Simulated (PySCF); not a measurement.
**C$_{5}$H$_{4}$N$_{3}$ (SMILES [CH2]n1ccnc1C#N) (doublet): density, localisation and related maps**

Input file:

```
{"job": {"kind": "epr", "basis": "pcH-1"}, "charge": 0, "multiplicity": 2}
C     -1.121995    -1.318007     0.085446
N     -0.125977    -0.441133     0.002170
C      1.216336    -0.689583    -0.134232
C      1.840236     0.529482    -0.173757
N      0.939928     1.532730    -0.067463
C     -0.236896     0.956097     0.037593
C     -1.469997     1.599196     0.169095
N     -2.498610     2.099192     0.278745
H     -2.127661    -0.959494     0.191813
H     -0.903714    -2.367688     0.046372
H      1.604195    -1.685276    -0.188933
H      2.885353     0.743799    -0.272876
```

Command:

```sh
OMP_NUM_THREADS=1 python probes_run.py task.json out
```

Geometry: GFN2-xTB.

The calculation used PySCF 2.14.0, density-fitted response routines, UKS B3LYP, pcH-1 on C H N, non-relativistic, mean-field spin-orbit, GIAO.

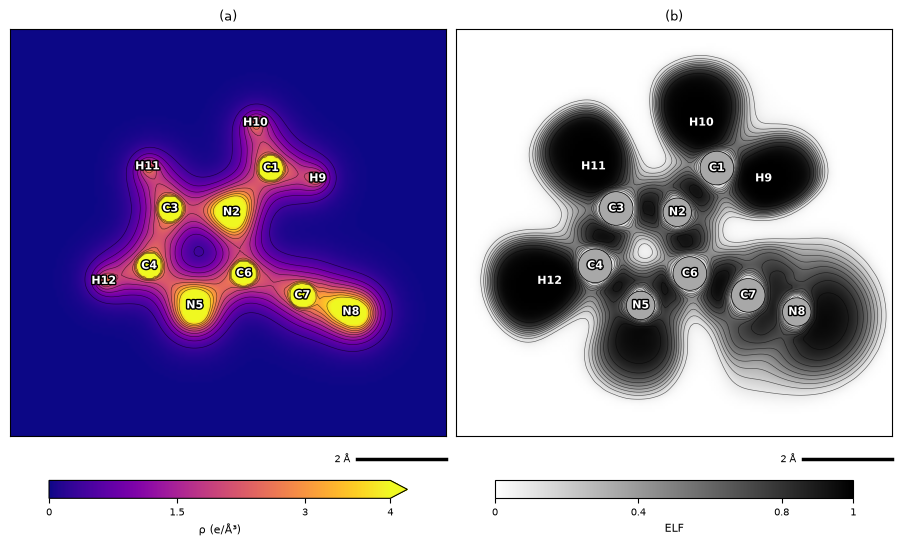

Figure 1. (a) electron density; (b) electron localisation function on the molecular plane. Grey discs cover the atomic cores in the ELF map.

Read the bonding off the picture.

Atoms in the plane: C, N and H. C–N (1.15 Å): ρ is about 3.6 e/Å³ halfway; the ELF peaks at about 0.90 between the atoms (a short, multiple covalent bond). C–C (1.37 Å): ρ at the midpoint is about 2.2 e/Å³; the ELF peaks at about 0.95 between the atoms; localised, covalent bonding. C–H (1.07 Å): the density is about 2.1 e/Å³ at the midpoint; the ELF climbs to about 1 towards the hydrogen, as it does in any bond to H (an ordinary covalent bond to hydrogen). C–N (1.31 Å): ρ is about 2.6 e/Å³ halfway; the ELF peaks at about 0.90 between the atoms; localised, covalent bonding. The ELF also peaks beside N5 and N8, away from the bonds: non-bonding electrons, paired or unpaired.

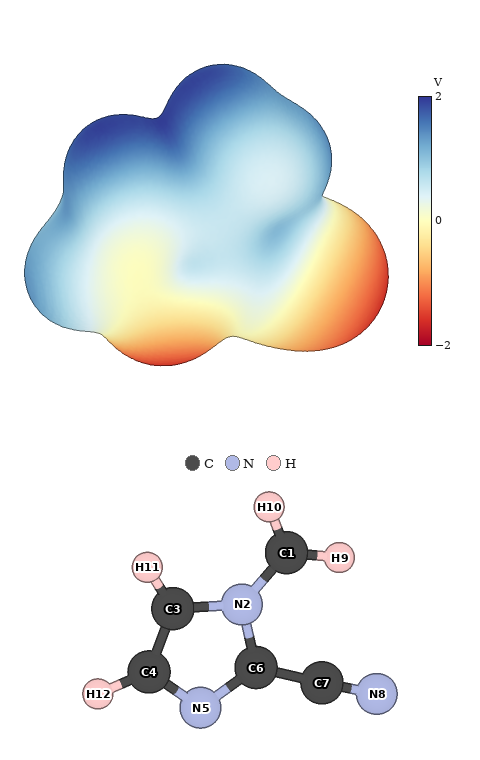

Figure 2. The molecular electrostatic potential painted on the density surface at 0.002 e/bohr³, seen at a tilt; red is negative and blue positive. The bare structure is drawn below in the same view.

Where is the surface potential most negative and most positive?

The most negative region (about −1.7 V) lies over N5 and N8, the most positive (about +1.9 V) over C3, H10 and H11.

The PySCF run behind this (12 atoms in its input) needed 70 s (wall time) on one thread of Arm Neoverse N1, with a peak memory of 0.87 GiB. The host was shared with other jobs, which can slow a run.
